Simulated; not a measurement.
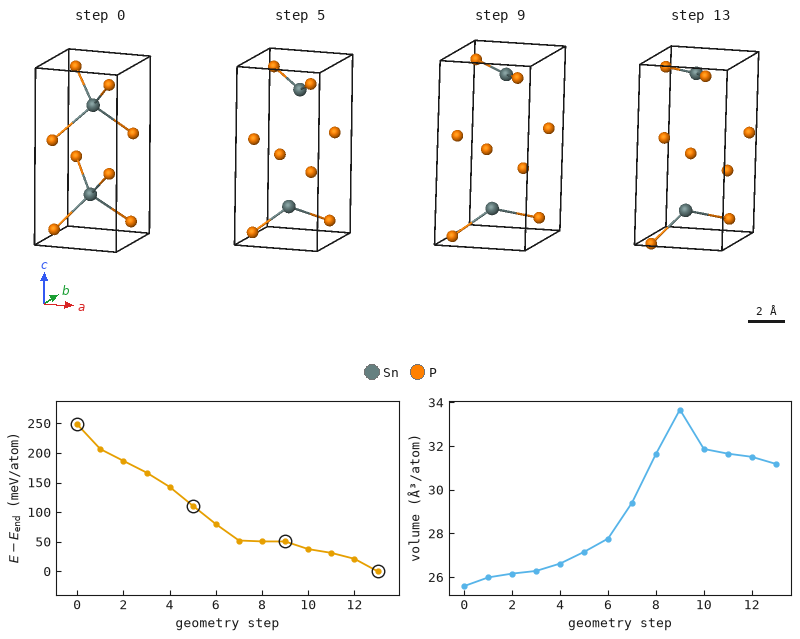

Frames of a relaxation of solid SnP$_{4}$ (a generated structure, set up in P1) (coarse preliminary run), marked on the history of the run. The picture is a ball-and-stick view of the cell of the calculation, seen slightly off an axis.

The calculation used DFT PBE, scalar-relativistic, plane waves, PAW. Settings: plane-wave cutoff 420 eV; k-point mesh 4 × 4 × 2; occupations gaussian; smearing width 0.2 eV; no spin polarisation; cell and atoms relaxed; force threshold 0.025 eV/Å; at most 60 steps.

Q: Describe the path.

A: The run was cut off at its time limit before the relaxation converged, so the last structure is only a point on the way. The atom that moves furthest relative to the cell is a Sn atom (1.64 Å along [−1 1 3]). Largest moves by element: Sn 1.64 Å, P 0.92 Å. The drawn cell changes as follows: a 4.977 → 5.455 Å (+9.6 %), b 5.019 → 5.469 Å (+9.0 %), c 10.248 → 10.551 Å (+3.0 %), α 89.1° → 92.4°, β 89.7° → 85.6°, γ 90.0° → 96.1°; the volume changes by +21.9 %. Among the contacts that change: Sn–Sn 5.106 → 3.031 Å, P–Sn 3.102 → 4.819 Å, P–Sn 3.025 → 4.464 Å, P–Sn 4.055 → 2.717 Å. New bonds form, among them: Sn–Sn (5.11 → 3.03 Å). Bond angles that change, for instance: P–Sn–P 109.5° → 152.0°, Sn–P–P 141.4° → 103.5°, Sn–P–P 148.8° → 118.5°. The space group stays P1 (No. 1). Over 13 geometry steps the energy falls by 248 meV per atom. The largest force component goes from 2.4 to 0.5 eV/Å. The pressure goes from 3.30 to 0.15 GPa. Cost: 9.7 min on 1 thread of Intel(R) Xeon(R) Processor @ 2.50GHz (Skylake/Cascade Lake) (shared host), peak memory 0.54 GiB. From step 0 to 5: a Sn atom moves most (0.89 Å), volume +6.1 %, energy −137 meV per atom. From step 5 to 9: a Sn atom moves most (0.52 Å), volume +24.0 %, energy −60.5 meV per atom. From step 9 to 13: Sn and P atoms move most (0.60 Å), volume −7.4 %, energy −50.4 meV per atom.

| step | E − E(0), meV/atom | largest force component, eV/Å | pressure, GPa | volume, Å³/atom |
| --- | --- | --- | --- | --- |
| 0 | 0.00 | 2.4027 | 3.30 | 25.595 |
| 1 | -41.83 | 0.7612 | 1.06 | 25.990 |
| 2 | -61.73 | 0.3915 | 0.02 | 26.164 |
| 3 | -81.48 | 0.4985 | 0.00 | 26.286 |
| 4 | -105.68 | 0.5393 | 0.22 | 26.624 |
| 5 | -137.38 | 0.5996 | 0.43 | 27.158 |
| 6 | -168.52 | 0.3938 | 0.84 | 27.767 |
| 7 | -196.26 | 0.1603 | 1.15 | 29.408 |
| 8 | -197.79 | 1.1955 | 0.65 | 31.644 |
| 9 | -197.90 | 0.8008 | -0.88 | 33.673 |
| 10 | -210.78 | 0.2988 | -0.36 | 31.871 |
| 11 | -217.20 | 0.2641 | 0.03 | 31.657 |
| 12 | -227.20 | 0.3803 | 0.13 | 31.512 |
| 13 | -248.30 | 0.5029 | 0.15 | 31.190 |
